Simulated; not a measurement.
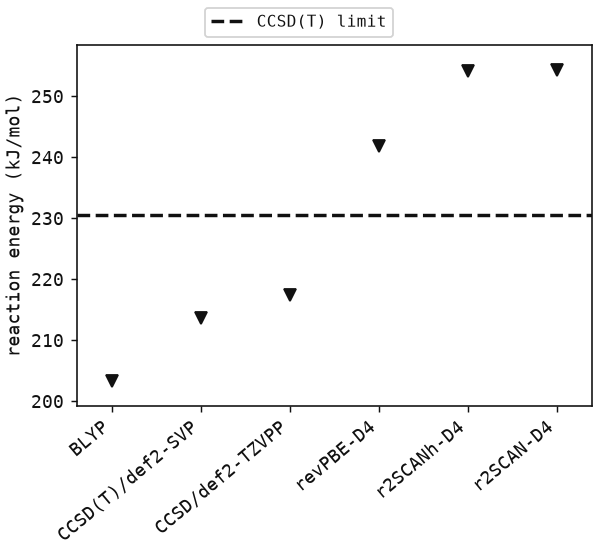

Electronic reaction energy of CH₇ClOSi₂ (C[Si](O)([SiH3])Cl) → CH₅ClOSi (C[SiH](O)Cl) + SiH₂ ([SiH2]) [singlet] (SMILES in brackets) at several levels (functionals in def2-TZVPP unless a basis is named), isolated molecules at PBE0-D4 triple-zeta geometries, minima by their frequencies, no zero-point or thermal terms. The line is frozen-core CCSD(T) at the basis limit (MP2 extrapolated from triple and quadruple zeta, plus CCSD(T) less MP2 in a smaller set). No dispersion term is added to BLYP. The distance of CCSD(T)/def2-SVP and CCSD/def2-TZVPP to the limit includes basis error. The limit lies 7.1 kJ/mol from CCSD(T)/def2-TZVPP, so the line itself is uncertain by a part of that.

> What range do the values span, the line included?

From 203.3 kJ/mol (BLYP) to 254.3 kJ/mol (r2SCAN-D4).

> Which level comes closest to the line (CCSD(T) limit), and which misses most?

Closest revPBE-D4 (241.9 kJ/mol), against 230.5 kJ/mol; farthest BLYP (203.3 kJ/mol).
